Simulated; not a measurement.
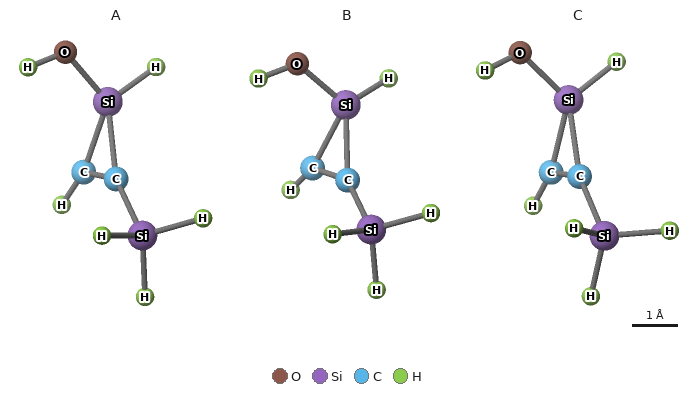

3 geometries from one relaxation of C$_{2}$H$_{6}$OSi$_{2}$ (coarse preliminary run), in shuffled order. A ball-and-stick model, seen from a free direction.

The start comes from a force field.

Method: RKS PBE-D4/def2-SVP. Set-up: force threshold 0.03 eV/Å; at most 200 steps.

**Order the frames from highest to lowest energy.**

B, A, C. They are steps 0, 3, 12, at +1.422 eV, +0.026 eV relative to the last. An H atom moves most after the best rigid fit: 0.49 Å. Largest moves by element: H 0.49 Å, O 0.34 Å, Si 0.27 Å, C 0.22 Å. Near-neighbour distances that change, for instance: C–Si 1.670 → 1.868 Å, O–Si 1.579 → 1.676 Å, C–Si 1.745 → 1.839 Å, C–H 1.040 → 1.105 Å. Bond angles that change, for instance: O–Si–C 110.3° → 125.6°, O–Si–H 118.3° → 104.1°, C–Si–H 110.3° → 124.4°. Among other motions, torsion angles change about C–Si by about 25°. The energy falls by 1.422 eV in 11 accepted moves (12 points after the start). The largest force component goes from 5.2 to 0.0075 eV/Å. The line search rejected the trial step at point 5 of the run, counted from 0. The forces were under the threshold at step 7 (counted from 0), but the run went on from there.

Run time: the run behind this (11 atoms in its input) took 16 s on 4 threads of Arm Neoverse V1. Launch command: `dft run in.yaml --threads 4 --pin off --events-out ev --progress --plain --max-ram 10444MiB`. The host was shared with other jobs. The program was a development build.
